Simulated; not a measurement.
**SnBi2IO4 at fixed geometry**

One self-consistent run on SnBi2IO4 (a known structure type filled with other elements, at an estimated volume), nothing relaxed, to see whether it is a metal or has a gap, how the charge is shared and how far the cell is from equilibrium.

Program: an electronic-structure code. Level of theory: DFT, r2SCAN, no spin polarisation, plane waves, PAW. These are calculated values, not measurements.

**1. The system as given**

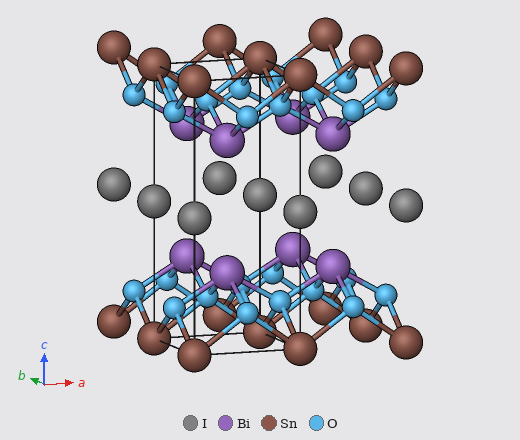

The structure slightly off an axis: iodine grey, bismuth purple, tin brown, oxygen blue. 2×2×1 cells are drawn.

Symmetry: P4/mmm, No. 123, tetragonal system. The conventional cell has a = 3.868 Å, b = 3.868 Å, c = 9.486 Å, α = 90.00°, β = 90.00°, γ = 90.00°. I (site symmetry 4/mmm) is surrounded by 8 Bi at 3.57 Å. Bi (site symmetry 4mm) is surrounded by 4 O at 2.23 Å. Sn (site symmetry 4/mmm) has 8 O at 2.36 Å as nearest neighbours. O (site symmetry 2mm) has 2 Bi at 2.23 Å and 2 Sn at 2.36 Å as nearest neighbours.

Its coordinates follow in the input file.

The run starts from a saved solution of this cell (checkpoint.read), perhaps found on another mesh.

**2. The calculation**

File input.yaml:

```yaml
crystal:
  lattice:
    - [3.867581, 0.0, 0.0]
    - [0.0, 3.867581, 0.0]
    - [0.0, 0.0, 9.485621]
  atoms:
    - { symbol: I, position: [0.0, 0.0, 0.5] }
    - { symbol: Bi, position: [0.5, 0.5, 0.7416] }
    - { symbol: Bi, position: [0.5, 0.5, 0.2584] }
    - { symbol: Sn, position: [0.0, 0.0, 0.0] }
    - { symbol: O, position: [0.5, 0.0, 0.858] }
    - { symbol: O, position: [0.0, 0.5, 0.858] }
    - { symbol: O, position: [0.5, 0.0, 0.142] }
    - { symbol: O, position: [0.0, 0.5, 0.142] }
  symmetry: { tolerance: 0.0003 }
kpoints:
  mp_grid: { grid: [9, 9, 4], shift: [0, 0, 0] }
  band_path:
    path:
      - [0.0, 0.0, 0.0]
      - [0.0, 0.5, 0.0]
      - [0.5, 0.5, 0.0]
      - [0.0, 0.0, 0.0]
      - [0.0, 0.0, 0.5]
      - [0.0, 0.5, 0.5]
      - [0.5, 0.5, 0.5]
      - [0.0, 0.0, 0.5]
      - [0.0, 0.5, 0.0]
      - [0.0, 0.5, 0.5]
      - [0.5, 0.5, 0.0]
    npoints: 6
magnetization:
  spin_polarized: false
scf:
  occupations: { method: fermi_dirac }
  lower_state_search: "off"
  max_iter: 200
hamiltonian:
  pseudopotentials: { kind: paw }
  xc: r2scan
basis:
  ecutwfc: 500
  fft_grid_basis: typed
output:
  forces: true
  stress: true
  eigenvalues: true
  bader: true
  populations: true
  elf: true
  write_potential: true
  volumetric_format: npy
  dos:
    e_range: [-12, 8]
    de: 0.05
    projected: { site_lists: { Bi: [Bi], I: [I], O: [O], Sn: [Sn] } }
checkpoint:
  read: saved_state
```

Standard output:

```text
Warning: RAYON_NUM_THREADS=1 ignored (pool sized by the plan → 1); use --threads N
Engine: dft, x86_64-unknown-linux-gnu
Pseudopotentials: kind: paw
Pseudopotential: I, paw, valence charge 17, recommended cutoff 500 eV (meta_gga), I.paw
Pseudopotential: Bi, paw, valence charge 15, recommended cutoff 500 eV (meta_gga), Bi.paw
Pseudopotential: Sn, paw, valence charge 14, recommended cutoff 500 eV (meta_gga), Sn.paw
Pseudopotential: O, paw, valence charge 6, recommended cutoff 500 eV (meta_gga), O.paw
Functional definition: r2SCAN
  parameter k0 = 0.174
  parameter k1 = 0.065
  parameter a1 = 4.9479
  exchange = r2scan_x(k0 = k0, k1 = k1, a1 = a1)
  correlation = r2scan_c
Crystal: 8 atoms, lattice volume = 141.888 Å³
Basis set: ecut = 500 eV, 3567 PW (Γ), exchange–correlation on 120×120×288 points (64 copies of the dense FFT grid, shifted against one another)
Bands: 51, of which v1, the nominal top of the filled ones, is band 43 counted from 1 (42 counted from 0)
Symmetry: 16 space group operations
Space group: P4/mmm (ITA 123), of the structure as read, at distance tolerance 1.6e-3 Å
k-points: 45 of 324
Non-local potential: I, projectors of the file, l = 0: 2, l = 1: 2, l = 2: 2, l = 3: 2
Non-local potential: Bi, projectors of the file, l = 0: 2, l = 1: 2, l = 2: 2, l = 3: 2
Non-local potential: Sn, projectors of the file, l = 0: 2, l = 1: 2, l = 2: 2, l = 3: 2
Non-local potential: O, projectors of the file, l = 0: 2, l = 1: 2, l = 2: 1
PAW form: soft (Blöchl's): semilocal exchange-correlation on the pseudo side does not see the compensation charge
PAW frozen core: I, regenerated for the run's functional (the file was generated under x = pbe(κ = 0.804, μ = 0.2195149727645171), c = pbe(β = 0.06672455060314922))
PAW frozen core: Bi, regenerated for the run's functional (the file was generated under x = pbe(κ = 0.804, μ = 0.2195149727645171), c = pbe(β = 0.06672455060314922))
PAW frozen core: Sn, regenerated for the run's functional (the file was generated under x = pbe(κ = 0.804, μ = 0.2195149727645171), c = pbe(β = 0.06672455060314922))
PAW frozen core: O, regenerated for the run's functional (the file was generated under x = pbe(κ = 0.804, μ = 0.2195149727645171), c = pbe(β = 0.06672455060314922))
PAW one-centre angular grid: I, 590 points (default); XC on 160 Gauss nodes
PAW one-centre angular grid: Bi, 590 points (default); XC on 160 Gauss nodes
PAW one-centre angular grid: Sn, 590 points (default); XC on 249 of its mesh's 2787 points in the sphere
PAW one-centre angular grid: O, 302 points (default); XC on 160 Gauss nodes
Initial density: read from a saved state, or passed on in memory by an earlier SCF of this step, an earlier step, the calling program or the single point that the run made first
Initial wavefunctions: pseudopotential atomic-orbital guess
Functional: x = r2scan, c = r2scan; τ floored in thin density (d = 2e-4 eV/Å³)
iter 1 solved again at ethr=6.88e-6 eV; its pass at ethr=3.10e-3 eV (dr2=5.85e-3 eV) is discarded
SCF iter   1: F=-40661.744448 eV  HF=-40661.743073 eV  |F-HF|=1.37e-3  |Δ(HF+E_count)|=         —  Δρ=1.74e-3  dr2=5.85e-3  dr2_τ=1.65e-3  ethr=6.88e-6  ⟨swp⟩=2.2  Hψ=15208  notcnv=0
preconditioner: auto → LDOS  [metal: Δε(μ)=0.032 eV  Ē_g=18.305 eV  σ=0.100 eV  W_gap=0.08  n_scr=38 (ndim 8)  ℏωp=27.0 eV  f_vac=0.017  D(μ)=2.67/eV (n_scr^D=16)  β→1.0]
SCF iter   2: F=-40661.747720 eV  HF=-40661.748878 eV  |F-HF|=1.16e-3  |Δ(HF+E_count)|=   5.80e-3  Δρ=8.20e-4  dr2=1.45e-3  dr2_τ=8.23e-5  ethr=6.88e-6  ⟨swp⟩=2.0  Hψ=3514  notcnv=0
SCF iter   3: F=-40661.748350 eV  HF=-40661.748725 eV  |F-HF|=3.74e-4  |Δ(HF+E_count)|=   1.53e-4  Δρ=3.84e-4  dr2=4.59e-4  dr2_τ=6.35e-6  ethr=1.70e-6  ⟨swp⟩=2.0  Hψ=4121  notcnv=0
SCF iter   4: F=-40661.748569 eV  HF=-40661.748666 eV  |F-HF|=9.69e-5  |Δ(HF+E_count)|=   5.83e-5  Δρ=2.30e-4  dr2=1.25e-4  dr2_τ=1.39e-6  ethr=5.40e-7  ⟨swp⟩=2.0  Hψ=3028  notcnv=0
SCF iter   5: F=-40661.748616 eV  HF=-40661.748638 eV  |F-HF|=2.26e-5  |Δ(HF+E_count)|=   2.82e-5  Δρ=1.34e-4  dr2=2.87e-5  dr2_τ=7.38e-7  ethr=1.47e-7  ⟨swp⟩=2.0  Hψ=4084  notcnv=0
SCF iter   6: F=-40661.748642 eV  HF=-40661.748642 eV  |F-HF|=2.18e-7  |Δ(HF+E_count)|=   4.36e-6  Δρ=1.91e-5  dr2=4.25e-7  dr2_τ=5.11e-8  ethr=3.38e-8  ⟨swp⟩=2.0  Hψ=3989  notcnv=0
SCF iter   7: F=-40661.748642 eV  HF=-40661.748642 eV  |F-HF|=8.36e-9  |Δ(HF+E_count)|=   2.30e-8  Δρ=4.33e-6  dr2=2.30e-8  dr2_τ=1.29e-9  ethr=1.18e-10  ⟨swp⟩=13.1  Hψ=19453  notcnv=0
SCF 1 converged in 7 iterations: F = -40661.748642 eV  dr2 = 2.30e-8
NSCF: frozen V_eff on 61 k-points
SCF converged after 7 iterations
Free energy (F): -40661.748642 eV
Harris-Foulkes:  -40661.748642 eV  (|F-HF|=8.36e-9)
Internal energy: -40661.666304 eV  (E = F + TS)
E sigma→0 (E₀):  -40661.707473 eV
Entropy (-TS):   -0.082338 eV (-10.292 meV/atom)
Fermi energy:    12.136200 eV
--- Per-component energies (eV) ---
  E_band       = -591.118964
  E_kinetic    = 1685.573377
  E_local      = -7028.391561  (includes V_loc(G=0)·N_el)
  E_nonlocal   = 1200.137906
  E_hartree    = 3003.549324
  E_xc         = -1073.109989
  E_vxc        = -980.977281  (∫ρ·V_xc dr)
  E_paw        = -31019.031364  (= ΣΔE_a)
  E_vpaw       = -1536.789057  (= ΣTr[D̂ρ^β])
  E_aug_tail   = 0.003736  (compensation charges beyond the density's cutoff)
  E_vtau       = 62.223242  (kinetic-family band-sum trace: ∫τ·v_τ [+ j·A + Jᵃ·Aᵃ] dr)
  E_ewald      = -7432.829437
  E_core_change = 2.431704  (= ΣΔE_core)
  E_smearing   = -0.082338  (= −TS)
  E_closure    = 0.000000  (closes the sum)
  Σ components = -40661.748642   (vs F -40661.748642, Δ=0.00e0)
--- Forces (eV/Å), atoms counted from 1 ---
  atom   1  I      0.00000000    -0.00000000     0.00000000
  atom   2  Bi    -0.00000000     0.00000000    -0.21298560
  atom   3  Bi     0.00000000     0.00000000     0.21298560
  atom   4  Sn     0.00000000     0.00000000     0.00000000
  atom   5  O     -0.00000000     0.00000000     0.13280613
  atom   6  O      0.00000000     0.00000000     0.13280613
  atom   7  O      0.00000000     0.00000000    -0.13280613
  atom   8  O      0.00000000     0.00000000    -0.13280613
  max |Σ_I F_I| component: 2.84e-29 eV/Å
--- Stress (GPa, compression-positive) ---
        5.342048       0.000000       0.000000
        0.000000       5.342048       0.000000
        0.000000       0.000000       2.388286
  P = ⅓ Tr σ = 4.3575 GPa (43.575 kbar)
--- Band table (eV; the first three rows and the last of 45) ---
  k-point 0: bands = ["-35.1095", "-35.1019", "-35.1019", "-35.0724", "-35.0716", "-13.5737", "-13.5582", "-13.3048", "-13.3003", "-13.2970", "-13.2970", "-13.2961", "-13.2961", "-13.2336", "-13.2334", "-11.3341", "-11.1098", "-11.1098", "-11.1091", "-11.1016", "-10.3707", "-9.9010", "-7.5674", "-7.5497", "-3.0442", "0.6177", "0.6458", "4.3853", "4.3853", "5.1337", "5.1337", "5.1962", "7.0334", "7.5475", "7.6292", "7.6292", "8.2232", "8.2232", "8.2245", "8.8350", "9.0584", "9.0584", "10.9687", "11.6792", "13.6693", "15.1822", "15.1822", "15.2606", "15.4599", "15.4599", "16.1944"]
  k-point 1: bands = ["-35.1095", "-35.1019", "-35.1019", "-35.0724", "-35.0716", "-13.5737", "-13.5582", "-13.3043", "-13.3008", "-13.2971", "-13.2971", "-13.2961", "-13.2961", "-13.2336", "-13.2334", "-11.3341", "-11.1098", "-11.1098", "-11.1091", "-11.1016", "-10.3693", "-9.9029", "-7.5673", "-7.5496", "-3.0281", "0.1957", "1.1149", "4.3935", "4.3935", "5.0452", "5.1195", "5.1195", "7.0343", "7.6345", "7.6345", "7.7384", "8.2224", "8.2224", "8.2229", "8.6876", "9.0722", "9.0722", "11.0223", "11.8534", "13.4312", "14.7540", "14.7540", "14.9360", "15.9968", "15.9968", "16.2132"]
  k-point 2: bands = ["-35.1095", "-35.1019", "-35.1019", "-35.0724", "-35.0716", "-13.5736", "-13.5583", "-13.3036", "-13.3015", "-13.2972", "-13.2972", "-13.2960", "-13.2960", "-13.2336", "-13.2334", "-11.3341", "-11.1098", "-11.1098", "-11.1091", "-11.1016", "-10.3680", "-9.9047", "-7.5673", "-7.5496", "-3.0115", "0.0220", "1.3402", "4.4019", "4.4019", "4.8991", "5.1050", "5.1050", "7.0352", "7.6397", "7.6397", "7.9897", "8.2212", "8.2215", "8.2215", "8.4734", "9.0862", "9.0862", "11.0745", "12.0856", "13.1475", "14.5472", "14.5472", "14.6948", "16.2324", "16.3338", "16.3338"]
  k-point 44: bands = ["-35.1082", "-35.1025", "-35.1025", "-35.0727", "-35.0684", "-13.4604", "-13.4569", "-13.4559", "-13.4528", "-13.2719", "-13.2718", "-13.2526", "-13.2526", "-13.2503", "-13.2486", "-11.3056", "-11.3003", "-11.1385", "-11.0947", "-11.0786", "-8.8399", "-8.7428", "-8.1694", "-8.0919", "-1.8994", "-1.1261", "-1.0635", "2.1920", "4.4869", "4.7905", "4.9714", "5.6493", "5.9863", "6.6168", "6.9348", "7.6283", "7.6563", "7.9979", "8.1080", "8.3157", "8.7026", "8.7465", "12.2143", "12.5089", "12.6981", "14.2434", "15.2650", "15.3214", "16.5590", "17.4443", "17.5825"]
--- Löwdin populations: 8 sites ---
  site symbol       q [e]
     0      I     17.3752
     1     Bi     13.6755
     2     Bi     13.6755
     3     Sn     12.6723
     4      O      6.8141
     5      O      6.8141
     6      O      6.8141
     7      O      6.8141
  spilling = 0.004061 (of n_electrons = 85.000000)
--- Bader charges: 8 sites ---
  site symbol  charge [e]  shift [e]
     0      I     -0.6413     0.0000
     1     Bi      1.8028     0.0000
     2     Bi      1.8028     0.0000
     3     Sn      2.0304     0.0001
     4      O     -1.2487     0.0000
     5      O     -1.2487     0.0000
     6      O     -1.2487     0.0000
     7      O     -1.2487     0.0000
  estimated error of the sums over rays = 2.5e-4 e
```

Wall time 2.1 min (1 thread of an x86-64 CPU, shared host); peak memory 0.92 GiB.

**3. How far from equilibrium**

The largest forces, with each atom's nearest neighbour:

```csv
atom,force (eV/Å),nearest,distance (Å),direction
Bi2,0.213,O5,2.23,(others are as near)
Bi3,0.213,O7,2.23,(others are as near)
O5,0.133,Bi2,2.23,(others are as near)
O7,0.133,Bi3,2.23,(others are as near)
O8,0.133,Bi3,2.23,(others are as near)
O6,0.133,Bi2,2.23,(others are as near)
```

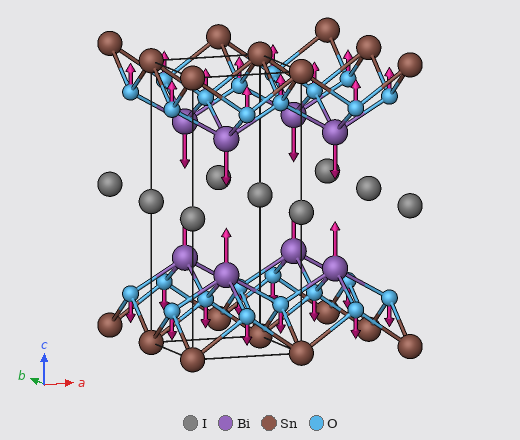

Forces as arrows; the longest is 0.21 eV/Å.

Principal stresses (compression positive): 2.39, 5.34, 5.34 GPa; their mean, the pressure, is 4.36 GPa.

**4. The band path (bands.tsv)**

Levels near the Fermi level at the path's corners (eV):

```csv
point,band 42,band 43,band 44,band 45,band 46,band 47
Γ,-3.08,-1.17,-0.46,1.53,3.05,3.05
X,-2.55,0.27,1.39,2.54,2.89,3.17
M,-3.34,0.07,1.06,1.06,2.00,2.00
Γ,-3.08,-1.17,-0.46,1.53,3.05,3.05
Z,-3.05,-1.06,-0.05,1.01,2.41,2.41
R,-2.55,0.34,1.63,2.33,3.27,3.30
A,-3.34,0.24,0.24,0.24,2.30,3.07
Z,-3.05,-1.06,-0.05,1.01,2.41,2.41
X,-2.55,0.27,1.39,2.54,2.89,3.17
R,-2.55,0.34,1.63,2.33,3.27,3.30
M,-3.34,0.07,1.06,1.06,2.00,2.00
```

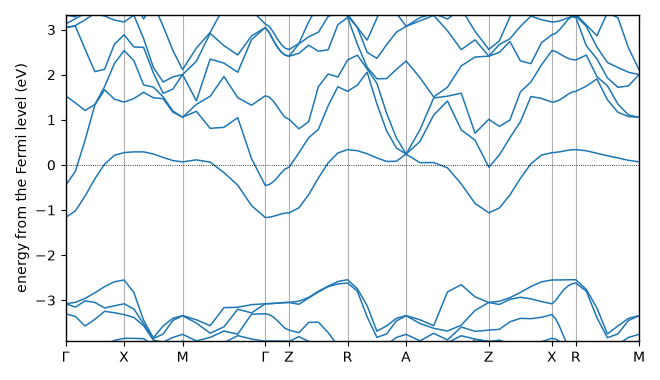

Bands along the path (those far from the Fermi level are not drawn).

**5. States by energy**

Counts of states in windows (eV from the Fermi level; tetrahedra), total and projected:

```csv
from,to,total,Bi p,I p,O p
-4.5,-4.0,4.43,0.18,1.10,2.96
-4.0,-3.5,3.83,0.10,1.06,2.47
-3.5,-3.0,2.04,0.09,0.84,0.92
-3.0,-2.5,1.35,0.04,0.82,0.37
-2.5,-2.0,0.00,0.00,0.00,0.00
-2.0,-1.5,0.00,0.00,0.00,0.00
-1.5,-1.0,0.01,0.00,0.00,0.00
-1.0,-0.5,0.24,0.01,0.00,0.10
-0.5,0.0,0.53,0.04,0.00,0.22
0.0,0.5,1.34,0.14,0.01,0.52
0.5,1.0,0.57,0.36,0.02,0.05
1.0,1.5,1.58,0.97,0.05,0.20
1.5,2.0,1.69,1.02,0.04,0.29
```

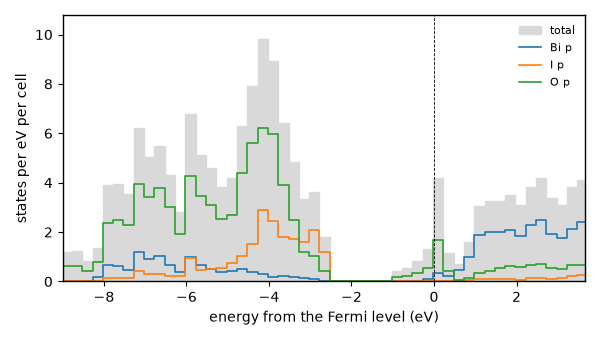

Total and projected density of states, in bins of 0.25 eV.

**6. Charges**

Gathered by element (positive charge: electrons given up): Löwdin charges also hold the electrons that the projection spills.

```csv
element,atoms,Bader charge (e),Bader volume (Å³),Löwdin charge (e)
I,1,-0.64,37.8,-0.38
Bi,2,+1.80,19.8,+1.32
Sn,1,+2.03,13.4,+1.33
O,4,-1.25,12.8,-0.81
```

Löwdin charges rest on a small set of atomic orbitals that misses 0.4 % of the electrons, so they need not add up to the cell's charge and can differ from Bader's even in sign.

**7. Real-space fields**

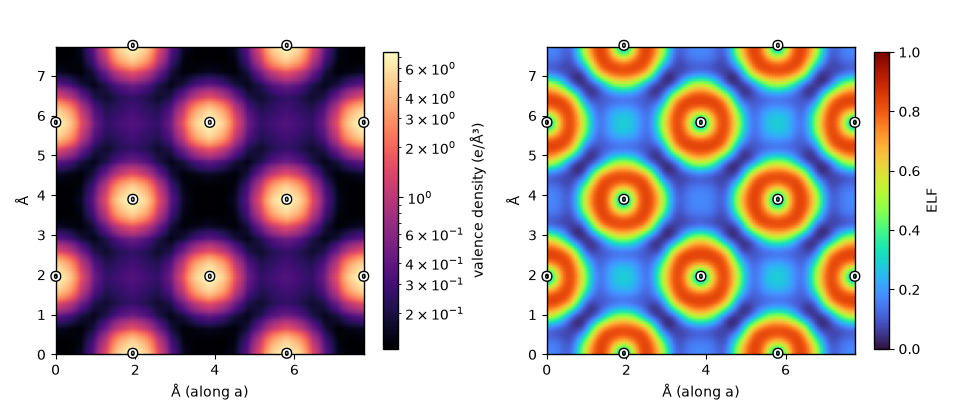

Valence density (left, log scale) and ELF (right) in the plane spanned by a and b at height 0.142 along c (axes of the input's cell); atoms within 0.2 Å are lettered, 2×2 cells. Inside the augmentation spheres the fields are the smooth ones.

Scans along the contacts give these minima of the density:

```csv
contact,length (Å),minimum at (fraction),density (e/Å³),ELF
Bi2–O5,2.227,0.53,0.555,0.25
Sn4–O5,2.357,0.50,0.366,0.20
I1–Bi2,3.568,0.53,0.108,0.13
I1–I1,3.868,0.50,0.075,0.07
```

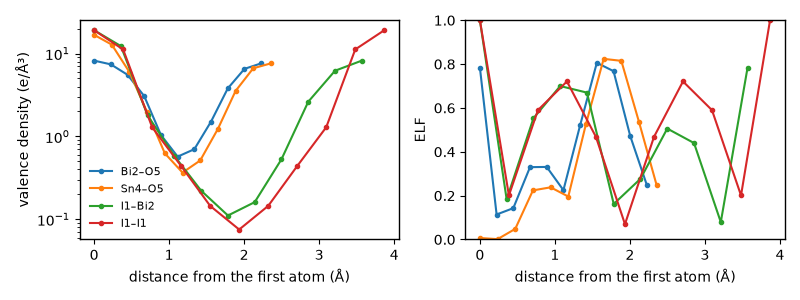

Smooth valence density and ELF along the contacts, at tenths of each length.

**8. Results**

| quantity | value |
| --- | --- |
| largest force | 0.213 eV/Å on Bi |
| pressure | 4.4 GPa |
| formation energy (elements from separate runs) | -1.12 eV/atom |
| character | metal |
| density of states, mean within 0.25 eV of the Fermi level | 2.8 per eV per cell |
| Bader charges | I -0.64, Bi +1.80, Sn +2.03, O -1.25 e |

Bands cross the Fermi level: a metal; within 0.25 eV of the Fermi level the density of states averages 2.8 per eV per cell, mostly Sn s (40 %) and O p (39 %). Sn loses most charge (+2.03 e on average) and O gains most (-1.25 e). The atoms are not at rest: the largest force, 0.21 eV/Å, acts on Bi. Set against separate runs on the elements (solid I2 (Cmce), Bi A7 rhombohedral, alpha-Sn (diamond), O2 molecule), it forms at -1.12 eV per atom, so it holds against falling apart into elements.

Limits of this run: an odd count of electrons without spin polarisation forces a partly filled band.
